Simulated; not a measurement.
**A series of single points on TiO2**

System: TiO2 (slab, 3 atoms in the cell).
Method: DFT PBE+D3(BJ), scalar-relativistic, plane waves, PAW, PAW set soft_1, no spin polarisation.

The 7 runs differ only in the geometry, by a strain of the cell at fixed fractional positions. Against run 4, the strain is εxx = η and εyy = η.

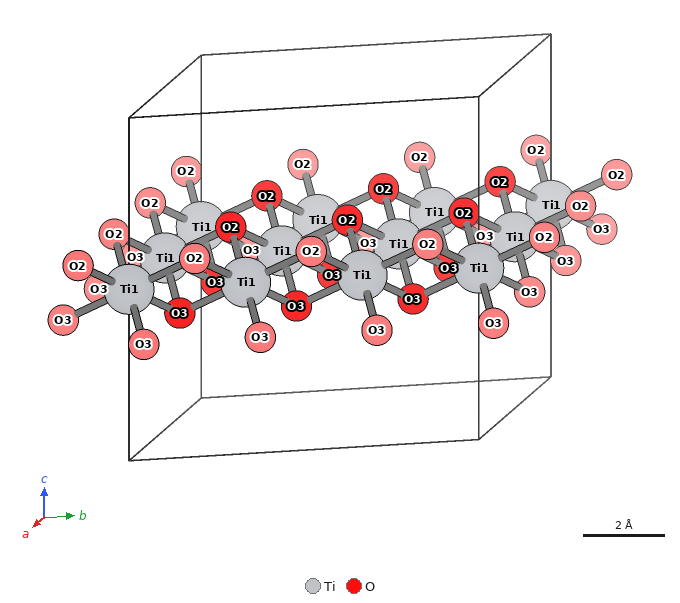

Figure 1. The structure of run 4 (ball-and-stick view of the 2 × 3 repeat of the cell, with the vacuum cut short, seen slightly off an axis; neighbours outside the cell are drawn fainter; atoms are numbered from 1 in the order of the input).

**Input of run 4**
```yaml
crystal:
  lattice:
    - [2.977, 0.0, 0.0]
    - [-1.4885, 2.5781576271, 0.0]
    - [0.0, 0.0, 32.0]
  atoms:
    - { symbol: Ti, position: [0.0, 0.0, 0.5] }
    - { symbol: O, position: [0.3333333333, 0.6666666667, 0.529625] }
    - { symbol: O, position: [0.6666666667, 0.3333333333, 0.470375] }
  periodic: [true, true, false]
basis:
  ecutwfc: 420
kpoints:
  mp_grid: { grid: [9, 9, 1] }
hamiltonian:
  xc: pbe
  pseudopotentials: { kind: paw, paw: { folder: soft_1 } }
  dispersion: d3bj
scf:
  occupations: { method: gaussian, width: 0.02 }
output:
  forces: true
  stress: true
  eigenvalues: true
```

Command:
```bash
dft run input.yaml --threads 1 --pin off --max-ram 3072MiB --backend cpu --events-out ev --progress --plain --runs-dir out
```

Lattice vectors (Å) and fractional positions of run 4:
```
   2.977000    0.000000    0.000000
  -1.488500    2.578158    0.000000
   0.000000    0.000000   32.000000
Ti  0.000000  0.000000  0.500000
O   0.333333  0.666667  0.529625
O   0.666667  0.333333  0.470375
```

Run 5 differs from it as follows:
```diff
-    - [2.977, 0.0, 0.0]
-    - [-1.4885, 2.5781576271, 0.0]
+    - [3.026, 0.0, 0.0]
+    - [-1.513, 2.6205928718, 0.0]
```

**Results, with one run withheld**

| run | strain parameter η (%) | free energy per atom, from the lowest run given (meV) | gap on the mesh (eV) |
| --- | --- | --- | --- |
| 1 | −5.0050 | 144.25 | 3.27 |
| 2 | −3.3255 | 65.20 | 3.11 |
| 3 | −1.6795 | 19.02 | 2.95 |
| 4 | 0.0000 | 0.00 | 2.80 |
| 5 | 1.6460 | ? | ? |
| 6 | 3.3255 | 33.15 | 2.50 |
| 7 | 5.0050 | 79.91 | 2.36 |

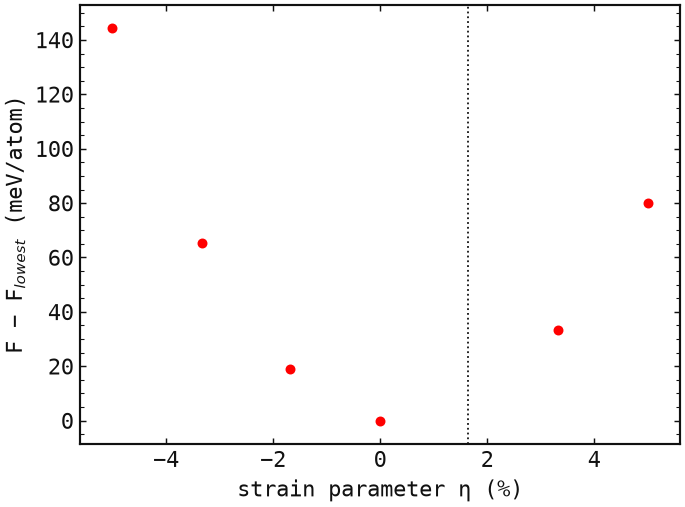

Figure 2. Free energy per atom of the runs given; the dotted line marks run 5.

What should run 5 give?

A cubic polynomial in the coordinate, fitted to the 6 runs given, misses them by at most 0.19 meV per atom. With x = η + 0.2799, it reads F = 1.1833 − 6.0899 x + 4.574 x² − 0.11459 x³ (meV per atom). At run 5 it gives 5.60 meV per atom, and the run itself gives 5.64. The fit has its minimum at η = 0.4034 %. The gap on the mesh goes, without turning, from 3.27 eV in run 1 to 2.36 eV in run 7; run 5 has 2.65 eV. These are gaps of this functional on this mesh, which can miss the band edges; they aren't the measured gap.

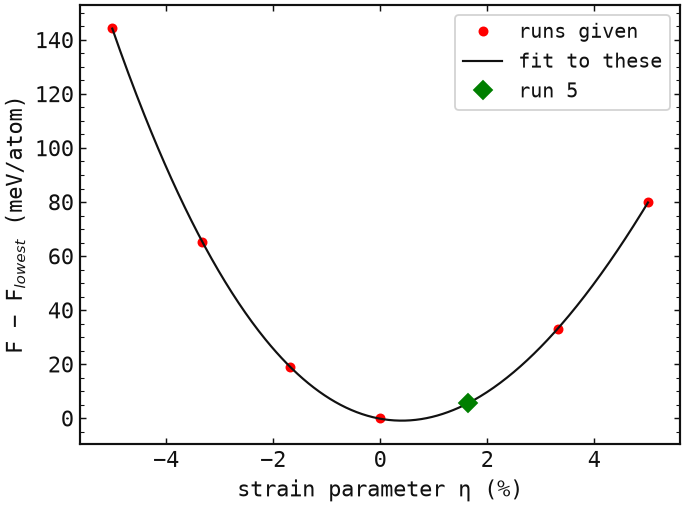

Figure 3. The fit and the withheld run.

**Output, shortened to warnings, some set-up lines, iterations and results (run 5)**
```
Basis set: ecut = 420 eV, 4895 PW (Γ), exchange–correlation on 48×48×432 points (8 copies of the dense FFT grid, shifted against one another)
Symmetry: 12 space group operations
k-points: 12 of 81
Initial density: superposition of atomic densities (neutral atoms: chi_scale 0, normalization atom)
[...]
SCF iter   1: F=—  HF=-3643.364388 eV  |F-HF|=—  |Δ(HF+E_count)|=         —  Δρ=8.45e-2  dr2=1.92e1  ethr=3.10e-3  ⟨swp⟩=12.2  Hψ=1629  notcnv=0
SCF iter   2: F=—  HF=-3643.741566 eV  |F-HF|=—  |Δ(HF+E_count)|=   3.77e-1  Δρ=1.56e-1  dr2=6.88e1  ethr=3.10e-3  ⟨swp⟩=5.3  Hψ=785  notcnv=0  recentre
SCF iter   3: F=—  HF=-3639.858066 eV  |F-HF|=—  |Δ(HF+E_count)|=    3.88e0  Δρ=4.24e-2  dr2=5.33e0  ethr=3.10e-3  ⟨swp⟩=5.6  Hψ=737  notcnv=0  defer=2
SCF iter   4: F=—  HF=-3638.724623 eV  |F-HF|=—  |Δ(HF+E_count)|=    1.13e0  Δρ=7.51e-3  dr2=1.71e-1  ethr=3.10e-3  ⟨swp⟩=3.1  Hψ=533  notcnv=0  defer=2
SCF iter   5: F=—  HF=-3638.702660 eV  |F-HF|=—  |Δ(HF+E_count)|=   2.20e-2  Δρ=1.16e-3  dr2=2.84e-3  ethr=7.12e-4  ⟨swp⟩=3.2  Hψ=454  notcnv=0
SCF iter   6: F=—  HF=-3638.703510 eV  |F-HF|=—  |Δ(HF+E_count)|=   8.50e-4  Δρ=1.02e-3  dr2=2.84e-3  ethr=1.19e-5  ⟨swp⟩=3.6  Hψ=516  notcnv=0
SCF iter   7: F=—  HF=-3638.703214 eV  |F-HF|=—  |Δ(HF+E_count)|=   2.96e-4  Δρ=6.89e-4  dr2=1.44e-3  ethr=1.18e-5  ⟨swp⟩=2.8  Hψ=276  notcnv=0
SCF iter   8: F=—  HF=-3638.703015 eV  |F-HF|=—  |Δ(HF+E_count)|=   1.99e-4  Δρ=3.13e-4  dr2=3.01e-4  ethr=5.99e-6  ⟨swp⟩=2.0  Hψ=299  notcnv=0
SCF iter   9: F=—  HF=-3638.702977 eV  |F-HF|=—  |Δ(HF+E_count)|=   3.81e-5  Δρ=9.06e-5  dr2=2.83e-5  ethr=1.25e-6  ⟨swp⟩=2.3  Hψ=315  notcnv=0
SCF iter  10: F=—  HF=-3638.703091 eV  |F-HF|=—  |Δ(HF+E_count)|=   1.14e-4  Δρ=1.81e-5  dr2=5.35e-7  ethr=1.18e-7  ⟨swp⟩=2.7  Hψ=294  notcnv=0
SCF iter  11: F=-3638.703091 eV  HF=-3638.703091 eV  |F-HF|=1.76e-8  |Δ(HF+E_count)|=   7.75e-8  Δρ=3.49e-6  dr2=2.28e-8  ethr=4.17e-10  ⟨swp⟩=10.8  Hψ=1446  notcnv=0
SCF 1 converged in 11 iterations: F = -3638.703091 eV  dr2 = 2.28e-8
SCF converged after 11 iterations
Free energy (F): -3638.703091 eV
Harris-Foulkes:  -3638.703091 eV  (|F-HF|=1.76e-8)
Internal energy: -3638.703091 eV  (E = F + TS)
E sigma→0 (E₀):  -3638.703091 eV
Fermi energy:    -6.896336 eV
--- Per-component energies (eV) ---
  E_band       = -596.215062
  E_kinetic    = 613.747552
  E_local      = -47994.765566  (includes V_loc(G=0)·N_el)
  E_nonlocal   = 161.203525
  E_hartree    = 23603.803327
  E_xc         = -259.733561
  E_vxc        = -328.621048  (∫ρ·V_xc dr)
  E_paw        = -1364.316564  (= ΣΔE_a)
  E_vpaw       = -255.388974  (= ΣTr[D̂ρ^β])
  E_aug_tail   = 0.001480  (compensation charges beyond the density's cutoff)
  E_ewald      = 21601.748397
  E_disp       = -0.391680  (pairwise vdW)
  E_smearing   = -0.000000  (= −TS)
  E_closure    = -0.000000  (closes the sum)
  Σ components = -3638.703091   (vs F -3638.703091, Δ=0.00e0)
--- Forces (eV/Å), atoms counted from 1 ---
  atom   1  Ti     0.00000000     0.00000000     0.00000000
  atom   2  O     -0.00000000    -0.00000000     0.01530841
  atom   3  O     -0.00000000     0.00000000    -0.01530841
  max |Σ_I F_I| component: 1.85e-17 eV/Å
--- 2D stress c σ (N/m, compression-positive) ---
       -3.120028       0.000000       0.000000
        0.000000      -3.120028       0.000000
        0.000000       0.000000       0.000000
  P = ½ c Tr σ = -3.1200 N/m
```

Cost: 7 timed runs behind this (PBE+D3(BJ) single point; inputs of 3 atoms) took 2 to 2.8 s of wall time each (median 2.4 s), on one thread of Intel Xeon 6975P-C (Granite Rapids). The hosts were shared, so the times are rough. The program was a development build.
